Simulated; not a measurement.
# Ionisation energy of four layers of blue phosphorene

Four layers of blue phosphorene between vacuum on both sides (PBE-D3(BJ), 18 × 18 k-points in the plane). The curve is the electrostatic potential energy of an electron, averaged over planes parallel to the surface; zero is the valence edge.

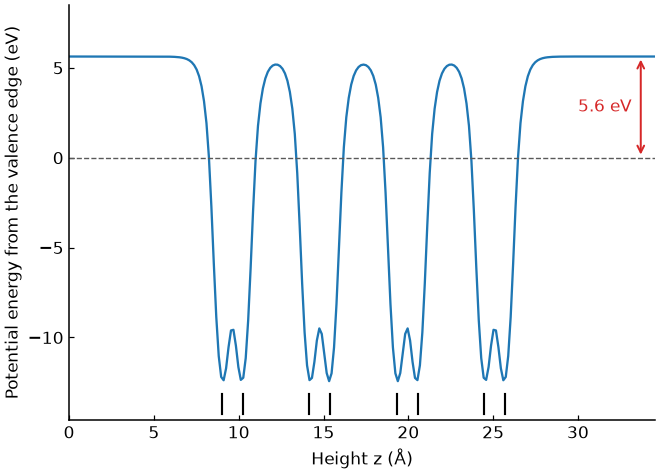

Away from the layers the potential is flat, and its height above the valence edge is the ionisation energy: 5.6 eV on both faces. The ticks at the foot mark the eight atomic layers, 16.7 Å from the first to the last. Near the atoms the curve depends on how their cores are smoothed; only its flat parts count here. PBE puts the valence edge too high as a rule, so measured ionisation energies tend to be larger.

Values given without a source come from calculations.

Measured cost: 57 s on 2 threads of Arm Neoverse N1, shared host (SCF, bands and DOS, PBE-D3(BJ), P, 8 atoms, k-mesh 18×18×1, cutoff 420 eV).
